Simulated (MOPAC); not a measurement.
# PM6-D3 run of C3H9ClSi (chlorotrimethylsilane)

Aim: the vertical ionisation energy of C3H9ClSi (chlorotrimethylsilane) at PM6-D3, from 2 runs. 

The calculation is run with MOPAC 23.2.5.

2 further runs of the same task are left out: 2 set aside as unsound or not needed.

### Step 1. The molecule

C3H9ClSi: 14 atoms, total charge 0, spin state singlet. As SMILES, `C[Si](C)(C)Cl`. The shape was relaxed beforehand at PM6-D3.

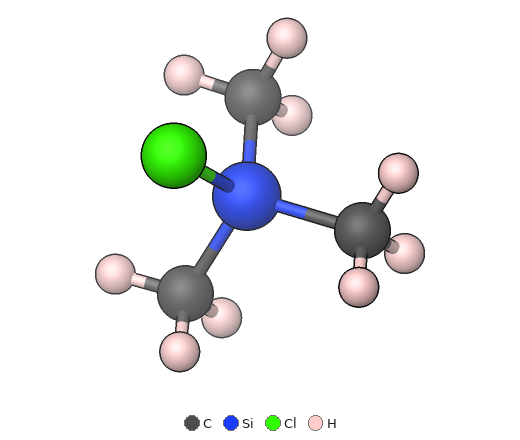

The structure, seen from a chosen angle (carbon dark grey, silicon blue, chlorine green, hydrogen pink).

### Step 2. Vibrational wavenumbers at PM6-D3

Input file run.mop:

```
PM6-D3 FORCE THERMO(200,600,200) THREADS=1 AUX(PRECISION=6)


C     -1.663335 +1     0.556954 +1     0.219010 +1
Si     0.113909 +1     0.321130 +1    -0.242259 +1
C      1.202112 +1     0.346160 +1     1.255129 +1
C      0.351870 +1    -1.235857 +1    -1.215033 +1
Cl     0.661027 +1     1.892555 +1    -1.437169 +1
H     -1.813020 +1     1.499027 +1     0.770196 +1
H     -2.012252 +1    -0.269232 +1     0.859445 +1
H     -2.307973 +1     0.588871 +1    -0.673832 +1
H      1.094412 +1     1.290061 +1     1.812977 +1
H      2.264007 +1     0.241937 +1     0.980855 +1
H      0.945563 +1    -0.481065 +1     1.936586 +1
H      0.078501 +1    -2.117005 +1    -0.612266 +1
H      1.400559 +1    -1.354167 +1    -1.531364 +1
H     -0.271297 +1    -1.240630 +1    -2.123494 +1
```

Command:

```bash
$ mopac run.mop
```

run.out:

```text
MOPAC v23.2.5
PM6-D3 CALCULATION RESULTS
[...]
           Empirical Formula: C3 H9 Si Cl  =    14 atoms
      MOLECULAR POINT GROUP   :   C3v
[...]
 DIPOLE           X         Y         Z       TOTAL
 POINT-CHG.    -0.565     0.826     1.568     1.860
 HYBRID        -0.102     0.150     0.284     0.337
 SUM           -0.668     0.976     1.852     2.197
          GRADIENT NORM =   0.04753
[...]
          ZERO POINT ENERGY      61.990 KCAL/MOL
[...]
 FREQUENCY           103.79         C  3 -- H 11         +11.4% (298.6%)      0.0%
[...]
 FREQUENCY           121.41         C  3 -- H 11         +19.3% (330.4%)      0.0%
[...]
 FREQUENCY          2678.01         C  3 -- H 10         +31.2% ( 57.4%)     98.0%
[...]
 FREQUENCY          2678.43         C  3 -- H 11         +22.6% ( 48.8%)     99.5%
[...]
 FREQUENCY          2746.79         C  3 -- H 10         +22.7% ( 46.0%)     96.7%
[...]
 FREQUENCY          2752.60         C  3 -- H 10         +11.5% ( 32.8%)     96.4%
[...]
   TEMP. (K)   PARTITION FUNCTION   H.O.F.    ENTHALPY  HEAT CAPACITY ENTROPY
                                   KCAL/MOL   CAL/MOLE    CAL/K/MOL  CAL/K/MOL
 298.00  VIB.     0.2663D+03                  4032.2961    25.6441    24.6293
         ROT.     0.7334D+05                   888.2803     2.9808    25.2433
         INT.     0.1953D+08                  4920.5764    28.6249    49.8726
         TRA.     0.1095D+28                  1480.4672     4.9680    39.9629
         TOT.                      -81.654    6401.0435    33.5929    89.8354
 200.00  VIB.     0.2735D+02                  1872.7407    18.3489    15.9385
         ROT.     0.4033D+05                   596.1613     2.9808    24.0546
[...]
           FORCE CONSTANT IN CARTESIAN COORDINATES (Millidynes/A)
    ATOM   CHEMICAL       X               Y               Z
   NUMBER   SYMBOL  FORCE CONSTANT  FORCE CONSTANT  FORCE CONSTANT
      1       C        5.648048        5.654487        5.636606
      2      Si        5.733464        5.582039        4.844196
      3       C        5.664251        5.638224        5.636667
      4       C        5.664268        5.667519        5.607354
      5      Cl        0.348994        0.558971        1.582124
      6       H        0.953278        1.367660        2.684253
      7       H        0.913290        1.161018        2.896915
      8       H        0.950780        3.549037        0.505373
      9       H        0.861741        1.458819        2.684631
     10       H        4.062490        0.436949        0.505752
[...]
 * JOB ENDED NORMALLY *
[...]
```

Wall time 0.38 s (1 thread of Arm Neoverse N1, shared host).

### Step 3. The doublet cation: a single-point energy at PM6-D3

Input file input.mop:

```
PM6-D3 DISP DOUBLET CHARGE=1 1SCF AUX(PRECISION=9) THREADS=1
C3H9ClSi charge 1

C     -1.663335 +1     0.556954 +1     0.219010 +1
Si     0.113909 +1     0.321130 +1    -0.242259 +1
C      1.202112 +1     0.346160 +1     1.255129 +1
C      0.351870 +1    -1.235857 +1    -1.215033 +1
Cl     0.661027 +1     1.892555 +1    -1.437169 +1
H     -1.813020 +1     1.499027 +1     0.770196 +1
H     -2.012252 +1    -0.269232 +1     0.859445 +1
H     -2.307973 +1     0.588871 +1    -0.673832 +1
H      1.094412 +1     1.290061 +1     1.812977 +1
H      2.264007 +1     0.241937 +1     0.980855 +1
H      0.945563 +1    -0.481065 +1     1.936586 +1
H      0.078501 +1    -2.117005 +1    -0.612266 +1
H      1.400559 +1    -1.354167 +1    -1.531364 +1
H     -0.271297 +1    -1.240630 +1    -2.123494 +1
```

Command:

```bash
$ mopac input.mop
```

input.out:

```text
MOPAC v23.2.5
PM6-D3 CALCULATION RESULTS
[...]
           Empirical Formula: C3 H9 Si Cl  =    14 atoms
      MOLECULAR POINT GROUP   :   C3v
[...]
     SCF FIELD WAS ACHIEVED
[...]
                              SUM =        146.60826 KCAL/MOL = FINAL HEAT OF FORMATION
          TOTAL ENERGY            =       -810.21337 EV
          ELECTRONIC ENERGY       =      -3040.76606 EV
          CORE-CORE REPULSION     =       2230.55269 EV
          COSMO AREA              =        143.39 SQUARE ANGSTROMS
          COSMO VOLUME            =        140.86 CUBIC ANGSTROMS
          IONIZATION POTENTIAL    =         14.717748 EV
          ALPHA SOMO LUMO (EV)    =        -15.173 -4.474
          BETA  SOMO LUMO (EV)    =        -14.718 -9.575
          NO. OF ALPHA ELECTRONS  =         16
          NO. OF BETA  ELECTRONS  =         15
          MOLECULAR WEIGHT        =        108.6426         POINT GROUP:  C3v
[...]
                             CARTESIAN COORDINATES
   1    C       -1.663335000     0.556954000     0.219010000
   2   Si        0.113909000     0.321130000    -0.242259000
   3    C        1.202112000     0.346160000     1.255129000
   4    C        0.351870000    -1.235857000    -1.215033000
   5   Cl        0.661027000     1.892555000    -1.437169000
   6    H       -1.813020000     1.499027000     0.770196000
   7    H       -2.012252000    -0.269232000     0.859445000
   8    H       -2.307973000     0.588871000    -0.673832000
   9    H        1.094412000     1.290061000     1.812977000
  10    H        2.264007000     0.241937000     0.980855000
  11    H        0.945563000    -0.481065000     1.936586000
  12    H        0.078501000    -2.117005000    -0.612266000
  13    H        1.400559000    -1.354167000    -1.531364000
[...]
              NET ATOMIC CHARGES AND DIPOLE CONTRIBUTIONS
  ATOM NO.   TYPE          CHARGE      No. of ELECS.   s-Pop       p-Pop       d-Pop
    1          C          -0.698415        4.6984     1.09223     3.60619
    2         Si           0.880580        3.1194     1.07546     1.30310     0.74086
    3          C          -0.447854        4.4479     1.12453     3.32332
    4          C          -0.709742        4.7097     1.09111     3.61863
    5         Cl          -0.053620        7.0536     1.99365     5.05723     0.00275
    6          H           0.213951        0.7860     0.78605
    7          H           0.212741        0.7873     0.78726
    8          H           0.233324        0.7667     0.76668
    9          H           0.236682        0.7633     0.76332
   10          H           0.237668        0.7623     0.76233
   11          H           0.236452        0.7635     0.76355
   12          H           0.211769        0.7882     0.78823
[...]
 DIPOLE           X         Y         Z       TOTAL
 POINT-CHG.     0.628    -2.444     4.133     4.842
 HYBRID         0.012    -0.356     0.464     0.585
 SUM            0.640    -2.801     4.596     5.420
[...]
                    (S**2)  =    0.758787
[...]
 * JOB ENDED NORMALLY *
[...]
```

It took 0.1 s on 1 thread of Arm Neoverse N1, shared host.

### Step 4. Results

Level: PM6-D3.

| quantity | value |
| --- | --- |
| run 2, PM6-D3: heat of formation | -81.7 kcal/mol |
| run 2, PM6-D3: lowest harmonic wavenumber | 104 cm⁻¹ |
| run 2, PM6-D3: highest harmonic wavenumber | 2753 cm⁻¹ |
| run 2, PM6-D3: zero-point energy | 259.4 kJ/mol |
| doublet cation: total energy | -29.77479 Eh |
| doublet cation: HOMO energy (over α and β) | -14.72 eV |
| doublet cation: LUMO energy (over α and β) | -9.57 eV |
| doublet cation: dispersion energy | -11.30 kJ/mol |
| doublet cation: heat of formation | 146.6 kcal/mol |
| doublet cation: ⟨S²⟩ | 0.759 |
| vertical ionisation energy (to the doublet cation) | 9.898 eV |

In words: The vertical ionisation energy comes to 9.90 eV (955 kJ/mol). All 36 modes (run 2, PM6-D3) are real, so the shape is a minimum at this level.
